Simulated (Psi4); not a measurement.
## Run report: BH$_{3}$O$_{3}$, single-point calculation (part 1 of 2)

- system: BH$_{3}$O$_{3}$, multiplicity 3
- method: wB97X/def2-SVPD, UKS (Psi4 1.11)

The geometry is that of the parent species in another charge or spin state. The geometry comes from this level: PBE0-D4/def2-TZVP.

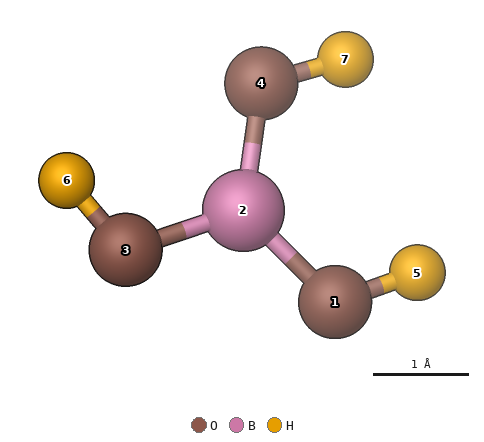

Figure 1. The input geometry (ball-and-stick view, seen at a tilt; atoms are numbered from 1 in the order of the input). Bond lengths as drawn: B–O 1.36 to 1.38 Å and H–O 0.96 Å.

### Input (bh3o3.dat)
```
memory 1600 MB

molecule m {
  0 3
  O     -1.109700     0.802600     0.321900
  B     -0.012200    -0.006800     0.228700
  O      0.501200    -0.469300     1.400100
  O      0.600700    -0.381300    -0.945400
  H     -1.457400     1.118600    -0.511500
  H      1.266800    -1.028200     1.254500
  H      0.210500    -0.035700    -1.748300
  symmetry c1
}

set basis def2-SVPD
set reference uks
set puream true
set e_convergence 1e-09
set d_convergence 1e-08
set scf_type pk
set dft_radial_points 99
set dft_spherical_points 590
set maxiter 100

E, wfn = energy("wb97x", return_wfn=True)
oeprop(wfn, "WIBERG_LOWDIN_INDICES", "DIPOLE", "LOWDIN_CHARGES")
print_variables()
```

Run on 1 thread of Intel Xeon (Granite Rapids), 12 GiB of memory available, shared host.

Command:
```bash
psi4 bh3o3.dat bh3o3.out -n 1
```

### What the program printed
```
Psi4 1.11 release

   => Loading Basis Set <=

    Name: DEF2-SVPD
    Role: ORBITAL
    Keyword: BASIS

         ---------------------------------------------------------
                                   SCF
                              UKS Reference
                        1 Threads,   1525 MiB Core
         ---------------------------------------------------------

  ==> Geometry <==

    Molecular point group: c1
    Full point group: C1

    Geometry (in Angstrom), charge = 0, multiplicity = 3:

       Center              X                  Y                   Z               Mass
    ------------   -----------------  -----------------  -----------------  -----------------
         O           -1.105845958035     0.815297881085     0.097345529659    15.994914619570
         B           -0.008345958035     0.005897881085     0.004145529659    11.009305360000
         O            0.505054041965    -0.456602118915     1.175545529659    15.994914619570
         O            0.604554041965    -0.368602118915    -1.169954470341    15.994914619570
         H           -1.453545958035     1.131297881085    -0.736054470341     1.007825032230
         H            1.270654041965    -1.015502118915     1.029945529659     1.007825032230
         H            0.214354041965    -0.023002118915    -1.972854470341     1.007825032230

  Running in c1 symmetry.

  Rotational constants: A =      0.33827  B =      0.32662  C =      0.16617 [cm^-1]
  Rotational constants: A =  10141.16790  B =   9791.91680  C =   4981.74135 [MHz]
  Nuclear repulsion =  116.229634474461250

  Charge       = 0
  Multiplicity = 3
  Electrons    = 32
  Nalpha       = 17
  Nbeta        = 15

  ==> Algorithm <==

  SCF Algorithm Type is PK.
  DIIS enabled.
  MOM disabled.
  Fractional occupation disabled.
  Guess Type is SAD.
  Energy threshold   = 1.00e-09
  Density threshold  = 1.00e-08
  Integral threshold = 1.00e-12

  ==> Primary Basis <==

  Basis Set: DEF2-SVPD
    Blend: DEF2-SVPD
    Number of shells: 47
    Number of basis functions: 113
    Number of Cartesian functions: 121
    Spherical Harmonics?: true
    Max angular momentum: 2

  ==> DFT Potential <==

   => LibXC <=

    Version 7.1.2

   => Composite Functional: WB97X <=

    wB97X Hyb-GGA Exchange-Correlation Functional

    Deriv               =              1
    GGA                 =           TRUE
    Meta                =          FALSE

    Exchange Hybrid     =           TRUE
    MP2 Hybrid          =          FALSE

   => Exchange-Correlation Functionals <=

    1.0000   wB97X range-separated functional

   => Exact (HF) Exchange <=

    0.8423            HF,LR [omega = 0.3000]
    0.1577               HF

   => LibXC Density Thresholds  <==

    XC_HYB_GGA_XC_WB97X:  1.00E-14

   => Molecular Quadrature <=

    Radial Scheme          =       TREUTLER
    Pruning Scheme         =           NONE
    Nuclear Scheme         =       TREUTLER

    Blocking Scheme        =         OCTREE
    BS radius alpha        =              1
    Pruning alpha          =              1
    Radial Points          =             99
    Spherical Points       =            590
    Total Points           =         392820
    Total Blocks           =           2834
    Max Points             =            256
    Max Functions          =            112
    Weights Tolerance      =       1.00E-15

  ==> Integral Setup <==

  Using in-core PK algorithm.
   Calculation information:
      Number of atoms:                   7
      Number of AO shells:              47
      Number of primitives:             77
      Number of atomic orbitals:       121
      Number of basis functions:       113

      Integral cutoff                 1.00e-12
      Number of threads:                 1

  Performing in-core PK
  Using 62239383 doubles for integral storage.
  We computed 630442 shell quartets total.
  Whereas there are 636756 unique shell quartets.

  Computing range-separated integrals for PK
  We computed 630442 wK shell quartets total.
  Whereas there are 636756 wK unique shell quartets.

  ==> DiskJK: Disk-Based J/K Matrices <==

    J tasked:                  Yes
    K tasked:                  Yes
    wK tasked:                 Yes
    Omega:               3.000E-01
    Memory [MiB]:             1029
    Schwarz Cutoff:          1E-12

  Cached 9.1% of DFT collocation blocks in 0.107 [GiB].

  Minimum eigenvalue in the overlap matrix is 2.6911419072E-04.
  Reciprocal condition number of the overlap matrix is 3.0496855642E-05.
    Using symmetric orthogonalization.

  ==> Pre-Iterations <==

  SCF Guess: Superposition of Atomic Densities via on-the-fly atomic UHF (no occupation information).

   -------------------------
    Irrep   Nso     Nmo
   -------------------------
     A        113     113
   -------------------------
    Total     113     113
   -------------------------

  ==> Iterations <==

                        Total Energy        Delta E     RMS |[F,P]|

   @UKS iter SAD:  -251.40048229397459   -2.51400e+02   0.00000e+00
   @UKS iter   1:  -251.65588123511822   -2.55399e-01   6.83148e-03 ADIIS/DIIS
   @UKS iter   2:  -251.68797169217527   -3.20905e-02   6.79972e-03 ADIIS/DIIS
   @UKS iter   3:  -251.89741384357674   -2.09442e-01   8.17962e-04 ADIIS/DIIS
   @UKS iter   4:  -251.90031713191769   -2.90329e-03   4.02168e-04 ADIIS/DIIS
   @UKS iter   5:  -251.90117587968319   -8.58748e-04   1.10718e-04 ADIIS/DIIS
   @UKS iter   6:  -251.90136343928216   -1.87560e-04   1.10762e-04 ADIIS/DIIS
   @UKS iter   7:  -251.90149962826194   -1.36189e-04   7.47547e-05 DIIS
   @UKS iter   8:  -251.90168868532729   -1.89057e-04   6.48321e-05 DIIS
   @UKS iter   9:  -251.90196922661528   -2.80541e-04   4.93373e-05 DIIS
   @UKS iter  10:  -251.90218168621115   -2.12460e-04   4.36443e-05 DIIS
   @UKS iter  11:  -251.90234057114128   -1.58885e-04   4.19717e-05 DIIS
   @UKS iter  12:  -251.90231278582877    2.77853e-05   4.20055e-05 DIIS
   @UKS iter  13:  -251.90240211841922   -8.93326e-05   3.73907e-05 DIIS
   @UKS iter  14:  -251.90276668897204   -3.64571e-04   6.10213e-05 DIIS
   @UKS iter  15:  -251.90282010313237   -5.34142e-05   4.38948e-05 DIIS
   @UKS iter  16:  -251.90280142494836    1.86782e-05   2.19960e-05 DIIS
   @UKS iter  17:  -251.90283759747240   -3.61725e-05   4.88012e-05 DIIS
   @UKS iter  18:  -251.90284972196145   -1.21245e-05   2.58249e-05 DIIS
   @UKS iter  19:  -251.90285481074702   -5.08879e-06   1.16578e-05 DIIS
   @UKS iter  20:  -251.90285588362323   -1.07288e-06   4.23457e-06 DIIS
   @UKS iter  21:  -251.90285606513319   -1.81510e-07   2.50997e-06 DIIS
   @UKS iter  22:  -251.90285610776075   -4.26276e-08   2.29774e-07 DIIS
   @UKS iter  23:  -251.90285610882907   -1.06832e-09   8.58137e-08 DIIS
   @UKS iter  24:  -251.90285610972262   -8.93550e-10   6.87707e-08 DIIS
   @UKS iter  25:  -251.90285611006553   -3.42908e-10   4.38427e-08 DIIS
   @UKS iter  26:  -251.90285611035219   -2.86661e-10   4.70849e-08 DIIS
   @UKS iter  27:  -251.90285611009031    2.61878e-10   4.32322e-08 DIIS
   @UKS iter  28:  -251.90285610994479    1.45519e-10   3.19685e-08 DIIS
   @UKS iter  29:  -251.90285611006942   -1.24629e-10   2.67492e-08 DIIS
   @UKS iter  30:  -251.90285611021008   -1.40659e-10   2.54072e-08 DIIS
   @UKS iter  31:  -251.90285611048165   -2.71569e-10   2.39538e-08 DIIS
   @UKS iter  32:  -251.90285611101223   -5.30576e-10   1.99173e-08 DIIS
   @UKS iter  33:  -251.90285611153365   -5.21425e-10   1.53415e-08 DIIS
   @UKS iter  34:  -251.90285611191220   -3.78549e-10   1.17562e-08 DIIS
   @UKS iter  35:  -251.90285611199891   -8.67146e-11   6.42835e-09 DIIS
  Energy and wave function converged.

  ==> Post-Iterations <==

   Electrons on quadrature grid:
      Nalpha   =   16.9999997993 ; deviation = -2.007e-07
      Nbeta    =   14.9999999083 ; deviation = -9.171e-08
      Ntotal   =   31.9999997076 ; deviation = -2.924e-07

   @Spin Contamination Metric:   8.111031221E-03
   @S^2 Expected:                2.000000000E+00
   @S^2 Observed:                2.008111031E+00
   @S   Expected:                1.000000000E+00
   @S   Observed:                1.000000000E+00

    Orbital Energies [Eh]
    ---------------------

    Alpha Occupied:

       1A    -19.333940     2A    -19.244006     3A    -19.195117
       4A     -6.827509     5A     -1.245212     6A     -1.163737
       7A     -1.111173     8A     -0.762567     9A     -0.670958
      10A     -0.647782    11A     -0.614243    12A     -0.567728
      13A     -0.541739    14A     -0.513372    15A     -0.454144
      16A     -0.449218    17A     -0.086784

    Alpha Virtual:

      18A      0.046368    19A      0.090611    20A      0.129841
      21A      0.140153    22A      0.154181    23A      0.166839
      24A      0.185314    25A      0.196335    26A      0.214252
      27A      0.216615    28A      0.232597    29A      0.232846
      30A      0.266098    31A      0.285821    32A      0.291497
      33A      0.293222    34A      0.305585    35A      0.330934
      36A      0.391692    37A      0.408697    38A      0.410796
      39A      0.418097    40A      0.428070    41A      0.433731
      42A      0.456476    43A      0.463324    44A      0.474478
      45A      0.478987    46A      0.487829    47A      0.501098
      48A      0.510231    49A      0.523907    50A      0.537835
      51A      0.601239    52A      0.611943    53A      0.629270
      54A      0.642663    55A      0.649620    56A      0.673776
      57A      0.697094    58A      0.709654    59A      0.733099
      60A      0.735524    61A      0.750630    62A      0.790578
      63A      0.810525    64A      0.833116    65A      0.838480
      66A      0.841161    67A      0.992173    68A      0.998819
      69A      1.054890    70A      1.111022    71A      1.178842
      72A      1.241991    73A      1.309451    74A      1.332248
      75A      1.443405    76A      1.472396    77A      1.522060
      78A      1.534479    79A      1.577813    80A      1.625922
      81A      1.626240    82A      1.658053    83A      1.736676
      84A      1.768350    85A      1.847557    86A      1.853765
      87A      1.901587    88A      1.923255    89A      1.950171
      90A      1.984588    91A      2.040852    92A      2.115425
      93A      2.160321    94A      2.226180    95A      2.254593
      96A      2.368774    97A      2.463154    98A      2.481206
      99A      2.889658   100A      2.985066   101A      2.992867
     102A      3.033590   103A      3.061669   104A      3.141108
     105A      3.219271   106A      3.233204   107A      3.334427
     108A      3.450545   109A      3.553497   110A      3.686007
     111A      3.947771   112A      3.999139   113A      4.102070

    Beta Occupied:

       1A    -19.319597     2A    -19.236222     3A    -19.191487
       4A     -6.822791     5A     -1.196004     6A     -1.135856
       7A     -1.097881     8A     -0.741644     9A     -0.658222
      10A     -0.633008    11A     -0.548210    12A     -0.527535
      13A     -0.475664    14A     -0.445899    15A     -0.390157

    Beta Virtual:
```

Cost: the Psi4 run behind this (7 atoms in its input) took 1.8 min on one thread of Intel Xeon 6975P-C (Granite Rapids). The machine was shared, so the time is rough.
